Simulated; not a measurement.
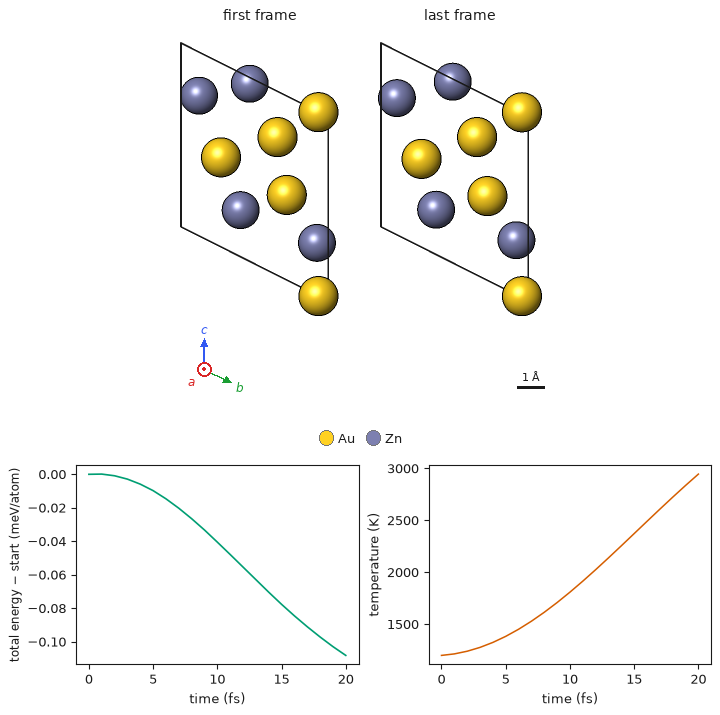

A Born-Oppenheimer molecular dynamics run of a defect cell of composition ZnAu (8 atoms in the cell), 20 fs long. The picture is a spheres-only view of the reduced simulation cell, seen along the a axis. Lengths and directions refer to the drawn axes.

These are results of DFT, PAW plane waves, PBE, not measurements. Run with plane-wave cutoff 420 eV; k-point mesh 2 × 2 × 3; Gaussian smearing 0.1 eV; constant energy (NVE); velocities drawn for 1200 K; time step 1 fs.

> Is this trajectory numerically sound?

The total energy stays between −0.11 and 0.00012 meV per atom of its start. A straight-line fit has a slope that amounts to −0.12 meV per atom over 20 fs (under 0.1 % of the mean kinetic energy), and the ripple about it is under 0.1 % of the kinetic energy's fluctuation. With a drift under 2 % and a ripple under 7 %, the integration is accurate. The settings are unsound, so the numbers of this run aren't to be trusted. Over the second half the temperature averages 2375 K (spread ±363 K). It is well above the start because potential energy is released as heat. The potential energy is still drifting at the end, so the run hasn't reached equilibrium. The potential energy in the second half lies on average 133 meV per atom below the first frame.

Limits of the set-up: the k-point mesh is coarse for a cell with partly filled bands; the periodic images lie only 3.1 Å apart, so the values are limited by the cell's size.

The run took roughly 3 core-minutes on a shared host.
